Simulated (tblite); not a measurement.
C4H14N2OSi2: geometry relaxation (part 1 of 3)

C4H14N2OSi2, computed with GFN2-xTB geometry optimisation, gas phase (tblite 0.8.0).

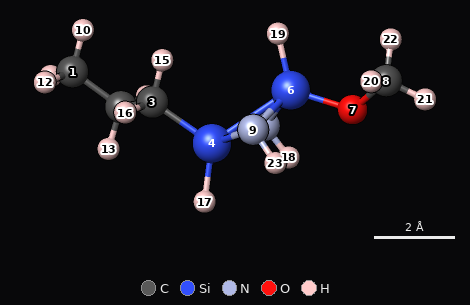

Fig. 1: The structure as given in the input (ball-and-stick view, seen at a tilt; atoms are numbered from 1 in the order of the input).

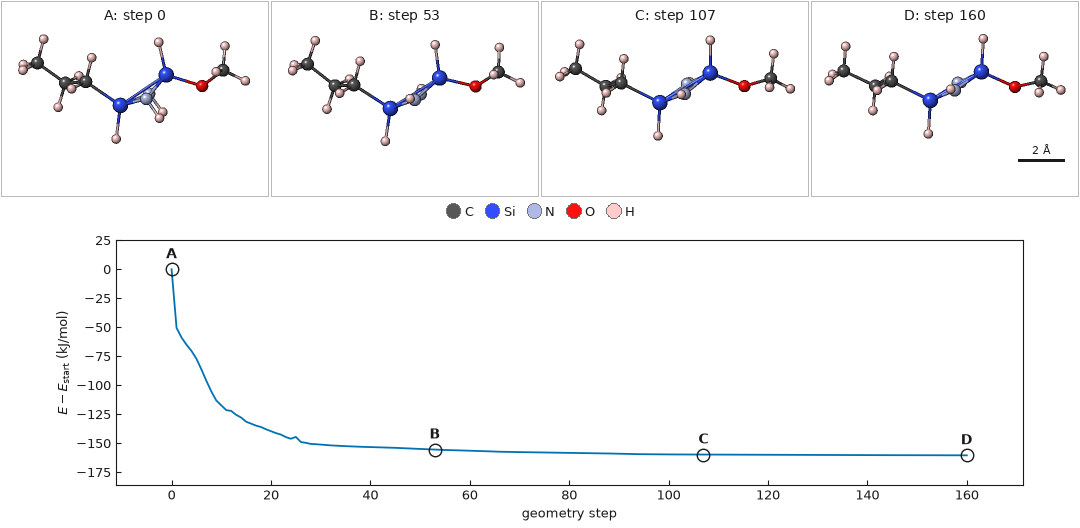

Fig. 2: Frames of the relaxation (ball-and-stick view, seen at a tilt) above the curves, on which the letters mark them (steps are counted from 0).

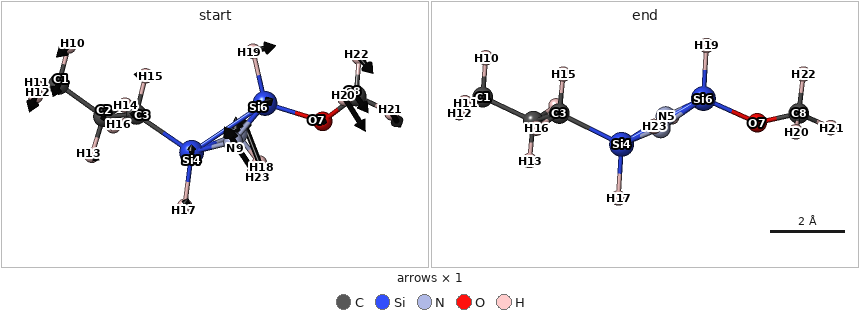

Fig. 3: Before (left) and after (right) the relaxation, at one scale (ball-and-stick view, seen at a tilt). The black arrows give the displacements, at true length. H23 moves most after the best rigid fit: 1.84 Å. By element the largest moves are H 1.84 Å, C 0.60 Å, N 0.51 Å, Si 0.32 Å, O 0.14 Å. Among the contacts that change: Si4–Si6 2.408 → 2.570 Å, C3–Si4 1.828 → 1.889 Å, Si4–N9 1.698 → 1.746 Å, N5–Si6 1.693 → 1.731 Å. Among the angles that change: Si6–N9–H23 106.1° → 131.4°, Si6–N5–H18 105.4° → 130.7°, Si4–N5–H18 108.7° → 132.1°. After 160 geometry steps the energy has fallen by 160.4 kJ/mol. The largest force component goes from 4.5 to 0.007 eV/Å. (Atoms are counted from 1 in the order of the input.)

The input and output of the run follow.

**The input**
```
{"job": {"kind": "relax", "xc": "GFN2-xTB", "basis": "xTB"}, "charge": 0, "multiplicity": 1}
C     -3.932700     0.103300    -0.910900
C     -2.812600    -0.343000    -0.011800
C     -1.593900     0.593000    -0.089700
Si    -0.165900     0.171200     0.970700
N      0.725200    -1.207400     0.524700
Si     1.819700    -0.238100    -0.329400
O      3.330400    -0.630900     0.184900
C      4.451900    -0.112300    -0.513000
N      1.280100     1.010400     0.672600
H     -3.625000     0.127200    -1.952100
H     -4.792400    -0.582800    -0.830900
H     -4.291700     1.104200    -0.632900
H     -3.181700    -0.393600     1.040200
H     -2.509800    -1.367300    -0.285800
H     -1.285600     0.658400    -1.138800
H     -1.937200     1.610100     0.181800
H     -0.403300     0.127700     2.433900
H      1.231700    -1.538600     1.329700
H      1.562600    -0.062800    -1.758700
H      4.472900     0.980100    -0.476300
H      5.351800    -0.479600    -0.028200
H      4.454300    -0.460600    -1.556000
H      1.846400     0.958500     1.521200
```

The first line tells a small driver script what to run in tblite; the rest is the geometry in Å.

Run as:
```bash
OMP_NUM_THREADS=1 python <driver script> task.json out
```

**Output**
```
step      E/eV     max force
  0    -792.30369    4.791
  1    -792.82788    1.247
  2    -792.91343    0.731
  3    -792.97735    0.817
  4    -793.03292    0.800
  5    -793.10326    0.725
  6    -793.19845    0.799
  7    -793.30023    0.719
  8    -793.39544    0.856
  9    -793.47645    0.525
 10    -793.51941    0.738
 11    -793.56189    0.480
 12    -793.56937    1.117
 13    -793.60408    0.385
 14    -793.62878    0.386
 15    -793.66542    0.386
 16    -793.68247    0.455
 17    -793.70049    0.298
 18    -793.71317    0.704
 19    -793.73304    0.325
 20    -793.75017    0.357
 21    -793.76721    0.312
 22    -793.78066    0.302
 23    -793.80304    0.380
 24    -793.81771    0.496
 25    -793.80137    1.362
 26    -793.84666    0.184
 27    -793.85406    0.153
 28    -793.86399    0.232
 29    -793.86635    0.155
 30    -793.87025    0.158
 31    -793.87316    0.186
 32    -793.87681    0.171
 33    -793.87943    0.158
 34    -793.88191    0.111
 35    -793.88387    0.098
 36    -793.88587    0.119
 37    -793.88774    0.107
 38    -793.88932    0.082
 39    -793.89057    0.070
 40    -793.89178    0.093
 41    -793.89307    0.080
 42    -793.89433    0.076
 43    -793.89553    0.083
 44    -793.89699    0.098
 45    -793.89888    0.098
 46    -793.90104    0.094
 47    -793.90300    0.084
 48    -793.90476    0.098
 49    -793.90664    0.105
 50    -793.90875    0.113
 51    -793.91082    0.114
 52    -793.91262    0.116
 53    -793.91432    0.120
 54    -793.91620    0.123
 55    -793.91812    0.117
 56    -793.91966    0.099
 57    -793.92075    0.086
 58    -793.92180    0.088
 59    -793.92310    0.093
 60    -793.92457    0.078
 61    -793.92590    0.075
 62    -793.92709    0.076
 63    -793.92849    0.076
 64    -793.93034    0.085
 65    -793.93232    0.091
 66    -793.93378    0.079
 67    -793.93476    0.074
 68    -793.93547    0.107
 69    -793.93624    0.055
 70    -793.93700    0.049
 71    -793.93764    0.055
 72    -793.93829    0.074
 73    -793.93914    0.060
 74    -793.93996    0.062
 75    -793.94064    0.066
 76    -793.94127    0.062
 77    -793.94207    0.061
 78    -793.94281    0.063
 79    -793.94329    0.058
 80    -793.94358    0.053
 81    -793.94387    0.041
 82    -793.94435    0.058
 83    -793.94513    0.081
 84    -793.94607    0.078
 85    -793.94692    0.064
 86    -793.94763    0.052
 87    -793.94845    0.068
 88    -793.94944    0.085
 89    -793.95057    0.068
 90    -793.95153    0.056
 91    -793.95255    0.093
 92    -793.95362    0.111
 93    -793.95470    0.104
 94    -793.95544    0.054
 95    -793.95592    0.050
 96    -793.95630    0.054
 97    -793.95679    0.054
 98    -793.95715    0.036
 99    -793.95744    0.037
100    -793.95768    0.036
101    -793.95793    0.031
102    -793.95815    0.024
103    -793.95830    0.023
104    -793.95841    0.023
105    -793.95852    0.021
106    -793.95865    0.027
107    -793.95881    0.031
108    -793.95896    0.023
109    -793.95906    0.023
110    -793.95914    0.021
111    -793.95924    0.024
112    -793.95941    0.030
113    -793.95964    0.044
114    -793.95989    0.039
115    -793.96009    0.033
116    -793.96027    0.024
117    -793.96045    0.032
118    -793.96062    0.047
119    -793.96075    0.040
120    -793.96086    0.027
121    -793.96098    0.025
122    -793.96116    0.043
123    -793.96142    0.057
124    -793.96166    0.059
125    -793.96184    0.040
126    -793.96202    0.025
127    -793.96219    0.040
128    -793.96235    0.053
129    -793.96250    0.045
130    -793.96264    0.030
131    -793.96281    0.034
132    -793.96299    0.032
133    -793.96314    0.034
134    -793.96327    0.029
135    -793.96343    0.033
136    -793.96361    0.042
137    -793.96377    0.044
138    -793.96390    0.037
139    -793.96401    0.023
140    -793.96410    0.027
141    -793.96420    0.023
142    -793.96427    0.016
143    -793.96431    0.015
144    -793.96436    0.015
145    -793.96443    0.022
146    -793.96452    0.024
147    -793.96462    0.019
148    -793.96469    0.020
149    -793.96475    0.019
150    -793.96482    0.018
151    -793.96490    0.020
152    -793.96501    0.020
153    -793.96511    0.024
154    -793.96522    0.026
155    -793.96534    0.033
156    -793.96546    0.023
157    -793.96559    0.019
158    -793.96567    0.017
159    -793.96571    0.013
160    -793.96573    0.008
```

**Trajectory as extended XYZ (Å, eV, eV/Å), 21 of the 161 frames kept, from step=0 to step=160**
```
23
Properties=species:S:1:pos:R:3:forces:R:3 step=0 energy=-792.30369
C    -3.9327    0.1033   -0.9109   -0.9040   0.1660  -0.1070
C    -2.8126   -0.3430   -0.0118    0.5410  -0.4210   0.8780
C    -1.5939    0.5930   -0.0897   -1.3320   0.6690  -0.8360
Si   -0.1659    0.1712    0.9707   -2.0910  -0.0140   2.5690
N     0.7252   -1.2074    0.5247   -0.8090  -4.2890  -0.1510
Si    1.8197   -0.2381   -0.3294    2.9830  -0.5700  -1.6610
O     3.3304   -0.6309    0.1849    0.2340   0.3770  -1.1870
C     4.4519   -0.1123   -0.5130   -0.2180  -0.3610   0.1980
N     1.2801    1.0104    0.6726    1.2870   4.5240   0.9140
H    -3.6250    0.1272   -1.9521    0.0650   0.0220  -0.0400
H    -4.7924   -0.5828   -0.8309    0.3320   0.2300  -0.0310
H    -4.2917    1.1042   -0.6329    0.1620  -0.2510  -0.0870
H    -3.1817   -0.3936    1.0402    0.3190   0.0960  -0.6100
H    -2.5098   -1.3673   -0.2858    0.0000   0.3380   0.0970
H    -1.2856    0.6584   -1.1388   -0.0090  -0.0250   0.0740
H    -1.9372    1.6101    0.1818    0.1500  -0.4070  -0.0960
H    -0.4033    0.1277    2.4339   -0.1420   0.0750  -0.2790
H     1.2317   -1.5386    1.3297   -0.2090  -0.7390   0.0560
H     1.5626   -0.0628   -1.7587    0.0300  -0.0490   0.3490
H     4.4729    0.9801   -0.4763   -0.1800  -0.1300  -0.1120
H     5.3518   -0.4796   -0.0282    0.0480  -0.1380   0.1190
H     4.4543   -0.4606   -1.5560   -0.1120   0.1900   0.2740
H     1.8464    0.9585    1.5212   -0.1440   0.7070  -0.3300
23
Properties=species:S:1:pos:R:3:forces:R:3 step=8 energy=-793.39544
C    -3.9547    0.0961   -0.9089    0.1660   0.0200   0.0630
C    -2.7926   -0.3334   -0.0045   -0.1050  -0.1200   0.0710
C    -1.5943    0.6106   -0.0825   -0.2840  -0.0810  -0.0840
Si   -0.1770    0.1039    1.0776   -0.1450   0.2650   0.0770
N     0.7263   -1.3108    0.5133   -0.0190  -0.0590   0.5720
Si    1.8741   -0.1955   -0.2215    0.1630  -0.3500   0.1200
O     3.3745   -0.7067    0.0285    0.3280   0.0050   0.3400
C     4.5117   -0.1362   -0.5436   -0.1070  -0.0140  -0.1000
N     1.2171    1.1556    0.6742    0.3810  -0.0830   0.3910
H    -3.6227    0.1269   -1.9455   -0.0400  -0.0340   0.0110
H    -4.8091   -0.5851   -0.8374    0.2720   0.1140   0.0540
H    -4.2869    1.0976   -0.6352   -0.0240  -0.0650   0.0040
H    -3.1314   -0.3663    1.0312   -0.0960  -0.0670   0.0490
H    -2.4629   -1.3359   -0.2769   -0.0570  -0.0580  -0.0080
H    -1.2815    0.6487   -1.1252    0.2680  -0.0090   0.0230
H    -1.9685    1.6100    0.1509    0.2550   0.0180   0.1480
H    -0.5053    0.1390    2.5064    0.0530  -0.0670  -0.1340
H     1.0695   -1.9671    1.2234   -0.3430   0.3310  -0.7110
H     1.5940   -0.0786   -1.6235   -0.1770   0.1470  -0.4220
H     4.4647    0.9595   -0.5027    0.1430  -0.2130   0.1630
H     5.3877   -0.5240    0.0006   -0.2660   0.2210  -0.3290
H     4.5359   -0.4131   -1.6041    0.2510  -0.0560   0.1410
H     1.8268    1.4317    1.4507   -0.6180   0.1560  -0.4400
23
Properties=species:S:1:pos:R:3:forces:R:3 step=16 energy=-793.68247
C    -3.9300    0.0982   -0.8991    0.0890  -0.0250   0.0600
C    -2.7826   -0.3388    0.0112    0.0110  -0.0290   0.0570
C    -1.5781    0.6006   -0.0524   -0.0780  -0.0460   0.0690
Si   -0.1798    0.1466    1.1469   -0.1720  -0.2060   0.0800
N     0.7239   -1.2454    0.6015    0.0880  -0.1370   0.0490
Si    1.9258   -0.2539   -0.1512    0.1170   0.1860   0.0040
O     3.4434   -0.7576    0.0364    0.1750  -0.0290   0.0890
C     4.5542   -0.1588   -0.5605    0.0170   0.0210  -0.0130
N     1.2264    1.0941    0.7009   -0.1590   0.1400   0.2880
H    -3.6051    0.1194   -1.9383   -0.0240   0.0090   0.0460
H    -4.7645   -0.5972   -0.8082    0.0340   0.0760  -0.0410
H    -4.2742    1.0944   -0.6229    0.0060  -0.0560  -0.0320
H    -3.1488   -0.3935    1.0395    0.0250   0.0670   0.0100
H    -2.4722   -1.3500   -0.2620    0.0590   0.0550  -0.0340
H    -1.1889    0.6220   -1.0742   -0.0360  -0.0130   0.1150
H    -1.9078    1.6161    0.1799   -0.0490  -0.0460  -0.0520
H    -0.5747    0.1209    2.5582    0.1120   0.0130  -0.0910
H     0.7745   -2.2048    0.9061   -0.1800   0.2980  -0.1830
H     1.5916   -0.0414   -1.5534    0.0830  -0.0110  -0.1620
H     4.4894    0.9304   -0.4752    0.1030  -0.1190  -0.0450
H     5.4575   -0.5154   -0.0550   -0.1500   0.0440  -0.0020
H     4.6264   -0.4252   -1.6239   -0.1330   0.0350   0.1760
H     1.5887    1.8663    1.2408    0.0600  -0.2290  -0.3890
23
Properties=species:S:1:pos:R:3:forces:R:3 step=24 energy=-793.81771
C    -3.9118    0.0962   -0.8878    0.0690  -0.0820   0.1050
C    -2.7915   -0.3579    0.0469    0.1500   0.0960   0.0020
C    -1.5963    0.5878    0.0033    0.1030   0.0080   0.0690
Si   -0.1961    0.1139    1.1894    0.0500   0.2380   0.2230
N     0.7403   -1.2226    0.6047    0.0140   0.4810   0.1220
Si    1.9429   -0.2244   -0.1432    0.0480  -0.1920  -0.0230
O     3.4532   -0.7040    0.1534    0.3610   0.1150  -0.1980
C     4.5556   -0.1705   -0.5245    0.1810   0.1360  -0.0120
N     1.2229    1.0525    0.7555   -0.2260  -0.3540   0.1470
H    -3.5650    0.1166   -1.9218   -0.0330   0.0180   0.1210
H    -4.7509   -0.5914   -0.8139   -0.0660   0.0320  -0.0670
H    -4.2522    1.0947   -0.6111    0.0220  -0.0900  -0.0540
H    -3.1615   -0.4014    1.0792   -0.0060  -0.0990  -0.2130
H    -2.4410   -1.3536   -0.2476   -0.1820   0.0770   0.1350
H    -1.1563    0.5767   -0.9972   -0.1590   0.0840  -0.0200
H    -1.9335    1.6078    0.2014    0.0040  -0.0730  -0.0250
H    -0.5361    0.0971    2.6265    0.1220  -0.0210  -0.3100
H     0.5442   -2.1945    0.5928    0.0090  -0.4160  -0.1560
H     1.7282   -0.0333   -1.5733    0.0260  -0.0220  -0.1690
H     4.5634    0.9276   -0.4712   -0.0910  -0.2080  -0.0310
H     5.4815   -0.5256   -0.0550   -0.2650  -0.1000  -0.0350
H     4.5643   -0.4584   -1.5900   -0.1190   0.0210   0.3670
H     1.4908    1.9936    0.9285   -0.0130   0.3510   0.0220
23
Properties=species:S:1:pos:R:3:forces:R:3 step=32 energy=-793.87681
C    -3.8991    0.0871   -0.8727   -0.0500   0.0070  -0.0320
C    -2.7887   -0.3643    0.0681   -0.0260   0.0140   0.0010
C    -1.6010    0.5897    0.0260    0.0130  -0.0040  -0.0060
Si   -0.1829    0.1312    1.1936    0.0500   0.0110   0.0100
N     0.7474   -1.2142    0.6058    0.0660   0.0740  -0.0150
Si    1.9524   -0.2247   -0.1495   -0.0120   0.0080   0.0350
O     3.4640   -0.6602    0.2016    0.0220   0.0380  -0.0090
C     4.5640   -0.1636   -0.4962    0.0010  -0.0580  -0.0160
N     1.2516    1.0461    0.7907   -0.0740  -0.0470   0.0090
H    -3.5442    0.1154   -1.8994    0.0440  -0.0080  -0.0410
H    -4.7510   -0.5850   -0.8267   -0.0400  -0.0710   0.0180
H    -4.2422    1.0842   -0.6084    0.0020   0.0430   0.0360
H    -3.1803   -0.4250    1.0850    0.0150   0.0350   0.0330
H    -2.4600   -1.3671   -0.2125    0.0210   0.0160   0.0090
H    -1.1888    0.5953   -0.9853   -0.0500   0.0170  -0.0480
H    -1.9494    1.6051    0.2189   -0.0340  -0.0240   0.0730
H    -0.4836    0.0790    2.6241    0.0290   0.0050  -0.1000
H     0.4893   -2.1654    0.4331    0.0210  -0.0300  -0.0330
H     1.8039   -0.0506   -1.6003   -0.0320  -0.0150   0.0290
H     4.5929    0.9318   -0.4729    0.0300  -0.1540   0.0690
H     5.4659   -0.5717   -0.0363   -0.0320   0.0680  -0.0350
H     4.5142   -0.4788   -1.5428    0.0690   0.0200   0.0230
H     1.4210    2.0328    0.8010   -0.0310   0.0560  -0.0120
23
Properties=species:S:1:pos:R:3:forces:R:3 step=40 energy=-793.89178
C    -3.9059    0.0792   -0.8686   -0.0190   0.0080  -0.0160
C    -2.7979   -0.3633    0.0774   -0.0100  -0.0230   0.0250
C    -1.6157    0.5931    0.0226    0.0020   0.0230   0.0240
Si   -0.1799    0.1267    1.1609    0.0440   0.0220   0.0420
N     0.7715   -1.2097    0.5992    0.0330   0.0440  -0.0300
Si    1.9673   -0.2016   -0.1449    0.0050  -0.0370   0.0060
O     3.4696   -0.6589    0.2125    0.0280  -0.0010  -0.0240
C     4.5800   -0.1847   -0.4825    0.0040   0.0080   0.0170
N     1.2499    1.0646    0.7900   -0.0520  -0.0590  -0.0500
H    -3.5351    0.1099   -1.8900   -0.0110  -0.0140  -0.0450
H    -4.7542   -0.5993   -0.8290   -0.0190  -0.0170   0.0100
H    -4.2461    1.0771   -0.6031   -0.0510   0.0200   0.0060
H    -3.1817   -0.4081    1.0969   -0.0250  -0.0010   0.0540
H    -2.4666   -1.3667   -0.1912    0.0180  -0.0460  -0.0060
H    -1.2467    0.6320   -1.0046    0.0070   0.0390   0.0020
H    -1.9690    1.5938    0.2703   -0.0150   0.0460  -0.0050
H    -0.4554    0.0738    2.5916   -0.0300  -0.0010  -0.0060
H     0.5077   -2.1473    0.3702    0.0070  -0.0460  -0.0010
H     1.8021   -0.0633   -1.5953    0.0130   0.0440  -0.0170
H     4.6217    0.9064   -0.4410    0.0540  -0.0270  -0.0100
H     5.4796   -0.5972   -0.0236   -0.0470  -0.0170  -0.0170
H     4.5304   -0.4888   -1.5329    0.0490   0.0180   0.0620
H     1.3698    2.0590    0.7600    0.0120   0.0170  -0.0190
23
Properties=species:S:1:pos:R:3:forces:R:3 step=48 energy=-793.90476
C    -3.9287    0.0619   -0.8612   -0.0090   0.0040   0.0100
C    -2.8171   -0.3556    0.0963   -0.0140  -0.0320   0.0190
C    -1.6447    0.6145    0.0449   -0.0320   0.0260  -0.0340
Si   -0.1759    0.1217    1.1341   -0.0150   0.0430  -0.0110
N     0.7952   -1.2072    0.5738   -0.0150   0.0800  -0.0550
Si    1.9870   -0.1914   -0.1673   -0.0130   0.0070  -0.0220
O     3.4826   -0.6534    0.2108    0.0160   0.0420  -0.0430
C     4.6224   -0.2079   -0.4540    0.0340  -0.0010  -0.0030
N     1.2335    1.0757    0.7364   -0.0150  -0.0260   0.0400
H    -3.5553    0.0903   -1.8828    0.0010  -0.0100   0.0010
H    -4.7696   -0.6271   -0.8240    0.0210  -0.0350   0.0330
H    -4.2918    1.0549   -0.6059   -0.0090   0.0210   0.0080
H    -3.1991   -0.3984    1.1169   -0.0640   0.0200   0.0320
H    -2.4716   -1.3587   -0.1548    0.0160  -0.0430  -0.0620
H    -1.3069    0.7060   -0.9885    0.0450  -0.0480  -0.0470
H    -2.0065    1.6035    0.3264    0.0130   0.0350   0.0800
H    -0.4610    0.0626    2.5652    0.0320  -0.0200  -0.0300
H     0.5401   -2.1384    0.3106   -0.0400  -0.0570   0.0450
H     1.8313   -0.0191   -1.6129    0.0420  -0.0120  -0.0630
H     4.7143    0.8794   -0.3996   -0.0060  -0.0150   0.0450
H     5.4932   -0.6654    0.0150    0.0010  -0.0170   0.0170
H     4.5930   -0.4910   -1.5099   -0.0130  -0.0190   0.0210
H     1.3310    2.0702    0.6758    0.0230   0.0580   0.0180
23
Properties=species:S:1:pos:R:3:forces:R:3 step=56 energy=-793.91966
C    -3.9641    0.0376   -0.8465    0.0090   0.0010   0.0080
C    -2.8430   -0.3453    0.1152   -0.0080  -0.0120   0.0020
C    -1.6829    0.6430    0.0634   -0.0400  -0.0020  -0.0300
Si   -0.1724    0.1354    1.0868   -0.0170   0.0220   0.0210
N     0.7947   -1.1773    0.4911   -0.0380   0.0580  -0.0700
Si    1.9992   -0.1569   -0.2230    0.0120  -0.0320  -0.0280
O     3.4824   -0.6299    0.1838    0.0310   0.0000   0.0730
C     4.6738   -0.2348   -0.4162    0.0100  -0.0330  -0.0140
N     1.2362    1.0963    0.6994   -0.0090  -0.0300  -0.0530
H    -3.5913    0.0584   -1.8687   -0.0210   0.0040  -0.0010
H    -4.7817   -0.6792   -0.7926    0.0170   0.0180   0.0010
H    -4.3548    1.0242   -0.6045    0.0040  -0.0070   0.0000
H    -3.2412   -0.3854    1.1310    0.0470  -0.0340   0.0140
H    -2.4798   -1.3422   -0.1411    0.0030  -0.0140   0.0280
H    -1.3797    0.7705   -0.9777    0.0100   0.0090  -0.0100
H    -2.0399    1.6151    0.4071    0.0030   0.0080  -0.0240
H    -0.4436    0.0339    2.5167    0.0360   0.0010   0.0390
H     0.5687   -2.1362    0.3126    0.0160  -0.0130  -0.0180
H     1.8974    0.0208   -1.6745   -0.0190   0.0050  -0.0020
H     4.8303    0.8428   -0.3265   -0.0320  -0.0130   0.0360
H     5.4932   -0.7592    0.0748    0.0120  -0.0050   0.0470
H     4.6770   -0.4954   -1.4768   -0.0250   0.0120  -0.0490
H     1.3167    2.0909    0.6112    0.0000   0.0580   0.0300
```

Run time: the GFN2-xTB geometry optimisation behind this (23 atoms in its input) took 3.1 s of wall time on one thread of Arm Neoverse N1, with a peak memory of 0.18 GiB. The host was shared with other jobs, which can slow a run.
